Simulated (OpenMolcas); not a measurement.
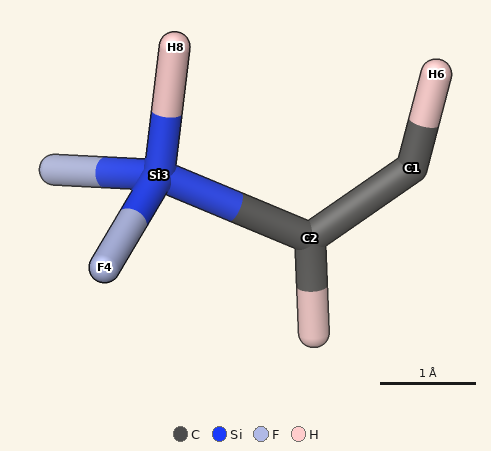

*The structure (stick view, seen at a tilt; atoms are numbered from 1 in the order of the input).*

Bond lengths as drawn: C–C 1.31 Å, C–H 1.08 to 1.09 Å, C–Si 1.85 Å, F–Si 1.59 Å and H–Si 1.47 Å.

# Single-point calculation of C2H3F2Si (part 1 of 2)

The run: single-point calculation of C2H3F2Si, multiplicity 2, SMILES [CH]=C[SiH](F)F. Method and program: CASPT2/ANO-RCC-VDZP, DKH2 (OpenMolcas 26.06).

The geometry comes from this level: PBE0-D4/def2-TZVP.

**Input**
```
* C2H3F2Si CASPT2
>>> EXPORT MOLCAS_PRINT=2

&gateway
  coord
  8
  angstrom
  C        0.855200       0.475100       1.494400
  C        0.948700       0.119800       0.241900
  Si      -0.602400      -0.240700      -0.691900
  F       -0.572000      -1.723000      -1.260300
  F       -0.719900       0.713400      -1.955600
  H        0.063700       0.635800       2.215100
  H        1.921500       0.036900      -0.245900
  H       -1.802600      -0.074200       0.146400
  basis
  ANO-RCC-VDZP
  group
  NoSym
  ricd

&seward

&rasscf
  fileorb
  $CurrDir/step2.RasOrb
  spin
  2
  nactel
  5 0 0
  inactive
  21
  ras2
  5
  orblisting
  Nothing
  orbappear
  Compact

&caspt2
  imaginary
  0.2
  properties
```

Launched with:
```bash
export MOLCAS_MEM=1860
pymolcas step4.inp > step4.log
```

**What the program printed**
```
--- Start Module: gateway ---

                                              &GATEWAY

                       available to each process: 1.9 GB of memory, 1 thread

++    Symmetry information:
      ---------------------

                    Character Table for C1

                             E
                    a        1  x, y, xy, Rz, z, xz, Ry, yz, Rx, I
--

++    Basis set information:
      ----------------------

      Basis set label: C.ANO-RCC...3S2P1D.

      Electronic valence basis set:
      ------------------
      Associated Effective Charge   6.000000 au
      Associated Actual Charge      6.000000 au
      Nuclear Model: Point charge

      Shell  nPrim  nBasis  Cartesian Spherical Contaminant
         s      14       3        X
         p       9       2        X
         d       4       1                 X

      Basis set label: SI.ANO-RCC...4S3P1D.

      Electronic valence basis set:
      ------------------
      Associated Effective Charge  14.000000 au
      Associated Actual Charge     14.000000 au
      Nuclear Model: Point charge

      Shell  nPrim  nBasis  Cartesian Spherical Contaminant
         s      17       4        X
         p      12       3        X
         d       5       1                 X

      Basis set label: F.ANO-RCC...3S2P1D.

      Electronic valence basis set:
      ------------------
      Associated Effective Charge   9.000000 au
      Associated Actual Charge      9.000000 au
      Nuclear Model: Point charge

      Shell  nPrim  nBasis  Cartesian Spherical Contaminant
         s      14       3        X
         p       9       2        X
         d       4       1                 X

      Basis set label: H.ANO-RCC...2S1P.

      Electronic valence basis set:
      ------------------
      Associated Effective Charge   1.000000 au
      Associated Actual Charge      1.000000 au
      Nuclear Model: Point charge

      Shell  nPrim  nBasis  Cartesian Spherical Contaminant
         s       8       2        X
         p       4       1        X
--

++    Molecular structure info:
      -------------------------

                    ************************************************
                    **** Cartesian Coordinates / bohr, angstrom ****
                    ************************************************

     Center  Label                x              y              z                     x              y              z
        1      C1               1.616094       0.897809       2.824007              0.855200       0.475100       1.494400
        2      C2               1.792783       0.226389       0.457125              0.948700       0.119800       0.241900
        3      SI3             -1.138371      -0.454857      -1.307502             -0.602400      -0.240700      -0.691900
        4      F4              -1.080923      -3.255998      -2.381622             -0.572000      -1.723000      -1.260300
        5      F5              -1.360414       1.348131      -3.695548             -0.719900       0.713400      -1.955600
        6      H6               0.120376       1.201488       4.185932              0.063700       0.635800       2.215100
        7      H7               3.631109       0.069731      -0.464684              1.921500       0.036900      -0.245900
        8      H8              -3.406420      -0.140218       0.276656             -1.802600      -0.074200       0.146400

                    ***************************************
                    *    InterNuclear Distances / bohr    *
                    ***************************************

               1 C1            2 C2            3 SI3           4 F4            5 F5            6 H6
    1 C1       0.000000
    2 C2       2.466608        0.000000
    3 SI3      5.146469        3.488505        0.000000
    4 F4       7.185164        5.333263        3.000571        0.000000
    5 F5       7.181016        5.333446        3.000473        4.796094        0.000000
    6 H6       2.045540        4.201401        5.874158        8.027769        8.020722        0.000000
    7 H7       3.944805        2.062453        4.871701        6.077695        6.081784        5.935853
    8 H8       5.726442        5.215236        2.784349        4.709826        4.709536        5.433314

               7 H7            8 H8
    7 H7       0.000000
    8 H8       7.079582        0.000000

                    *******************************************
                    *    InterNuclear Distances / angstrom    *
                    *******************************************

               1 C1            2 C2            3 SI3           4 F4            5 F5            6 H6
    1 C1       0.000000
    2 C2       1.305273        0.000000
    3 SI3      2.723394        1.846037        0.000000
    4 F4       3.802225        2.822241        1.587834        0.000000
    5 F5       3.800030        2.822338        1.587782        2.537984        0.000000
    6 H6       1.082453        2.223286        3.108471        4.248112        4.244383        0.000000
    7 H7       2.087501        1.091403        2.577993        3.216177        3.218341        3.141118
    8 H8       3.030303        2.759784        1.473414        2.492333        2.492179        2.875186

               7 H7            8 H8
    7 H7       0.000000
    8 H8       3.746353        0.000000

                    **************************************
                    *    Valence Bond Angles / degree    *
                    **************************************
                          Atom centers                 Phi
                      2 C2       1 C1       6 H6       137.03
                      1 C1       2 C2       7 H7       120.89

           ***************************************************************
           *              Valence Dihedral Angles / degree               *
           ***************************************************************
                    Atom centers                       Phi1     Phi2     Theta
           6 H6       1 C1       2 C2       7 H7        137.03   120.89  -180.00
--

            Nuclear Potential Energy            221.94966589 au

--- Stop Module: gateway /rc=_RC_ALL_IS_WELL_ ---

--- Start Module: seward ---

                                              &SEWARD

                       available to each process: 1.9 GB of memory, 1 thread

               SEWARD will generate:
                  Multipole Moment integrals up to order  2
                  Kinetic Energy integrals
                  Nuclear Attraction integrals (point charge)
                  One-Electron Hamiltonian integrals
                  Velocity integrals
                  Relativistic Douglas-Kroll-Hess integrals:
                    - Parametrization         : EXP
                    - DKH order of Hamiltonian: 2
                    - DKH order of Properties : 0
                         - multipole moment operators
                         - electric potential operators
                         - contact operators
                  Orbital angular momentum around ( -0.3976  -0.3693  -1.1681 )
                  Velocity quadrupole around ( -0.3976  -0.3693  -1.1681 )
                  Atomic mean-field integrals
                  RI decomposed two-electron repulsion integrals stored Cholesky style
                   - acCD auxiliary basis
                   - CD Threshold:   1.00E-04

                   Integrals are discarded if absolute value <: 1.00E-14
                   Integral cutoff threshold is set to       <: 1.00E-16

            Nuclear Potential Energy            221.94966589 au

      Basis set specifications :
      Symmetry species         a
      Basis functions           89

--- Stop Module: seward /rc=_RC_ALL_IS_WELL_ ---
--- Module seward spent 1 second ---

--- Start Module: rasscf ---

                                              &RASSCF

                       available to each process: 1.9 GB of memory, 1 thread

      Header of the ONEINT file:
      --------------------------

      OrdInt status: non-squared

      Cartesian coordinates in angstrom:
      -----------------------------------------------------
      No.  Label        X            Y            Z
      -----------------------------------------------------
       1   C1         0.85520000   0.47510000   1.49440000
       2   C2         0.94870000   0.11980000   0.24190000
       3   SI3       -0.60240000  -0.24070000  -0.69190000
       4   F4        -0.57200000  -1.72300000  -1.26030000
       5   F5        -0.71990000   0.71340000  -1.95560000
       6   H6         0.06370000   0.63580000   2.21510000
       7   H7         1.92150000   0.03690000  -0.24590000
       8   H8        -1.80260000  -0.07420000   0.14640000
      -----------------------------------------------------
      Nuclear repulsion energy =  221.94966589

++    Wave function specifications:
      -----------------------------

      Number of closed shell electrons          42
      Number of electrons in active shells       5
      Max number of holes in RAS1 space          0
      Max nr of electrons in RAS3 space          0
      Number of inactive orbitals               21
      Number of active orbitals                  5
      Number of secondary orbitals              63
      Spin quantum number                      0.5
      State symmetry                             1
--

++    Orbital specifications:
      -----------------------

      Symmetry species                           1
                                                 a
      Frozen orbitals                            0
      Inactive orbitals                         21
      Active orbitals                            5
      RAS1 orbitals                              0
      RAS2 orbitals                              5
      RAS3 orbitals                              0
      Secondary orbitals                        63
      Deleted orbitals                           0
      Number of basis functions                 89
--

++    CI expansion specifications:
      ----------------------------

      Number of CSFs                            75
      Number of determinants                   100
      Number of root(s) required                 1
      Root chosen for geometry opt.              1
      CI root used                               1

      highest root included in the CI            1
      max. size of the explicit Hamiltonian     75
--

++    Optimization specifications:
      ----------------------------

      RASSCF algorithm: LK RI/DF
      Maximum number of macro iterations       200
      Maximum number of SX iterations          100
      Threshold for RASSCF energy            1.000E-08
      Threshold for max MO rotation          1.000E-01
      Threshold for max BLB element          1.000E-04
      Level shift parameter                  5.000E-01
      Make Quasi-Newton update
--

      The MO-coefficients are taken from the file:
      step2.RasOrb
      Title: RASSCF average (pseudo-natural) orbitals

      Total molecular charge    0.00

      ************************************************************************************************************************
      *                                            Wave function control section                                             *
      ************************************************************************************************************************

                                         RASSCF iterations: Energy and convergence statistics
                                         ----------------------------------------------------

          iter iter root      energy       change     param      element    value   shift minimum  type update hh:mm:ss
 Nr of preliminary CI iterations:   1
        1   1    3    1  -566.29742265    0.00E+00  -2.80E-05   23  47 1 -3.59E-06   0.26   0.00    SX    NO    0:00:00
        2   1    3    1  -566.29742265   -5.85E-10   2.24E-05   23  47 1 -1.94E-06   0.26   0.00    SX    NO    0:00:00
        3   1    3    1  -566.29742265   -2.41E-10  -1.80E-05   23  47 1 -1.08E-06   0.26   0.00    SX    NO    0:00:00
        4   1    3    1  -566.29742265   -1.24E-10  -1.44E-05   21  25 1 -7.23E-07   0.26   0.00    SX    NO    0:00:00
      Convergence after  4 iterations
        5   1    3    1  -566.29742265   -6.95E-11  -1.44E-05   22  29 1  5.61E-07   0.26   0.00    SX    NO    0:00:00

      ************************************************************************************************************************
                                                      Wave function printout:
                       occupation of active orbitals, and spin coupling of open shells (u,d: Spin up or down)
      ************************************************************************************************************************

      Note: transformation to natural orbitals
      has been made, which may change the order of the CSFs.
```

Run time: the OpenMolcas run behind this (8 atoms in its input) took 5.4 s on one thread of Intel Xeon 6975P-C (Granite Rapids). The host was shared, so the time is rough.
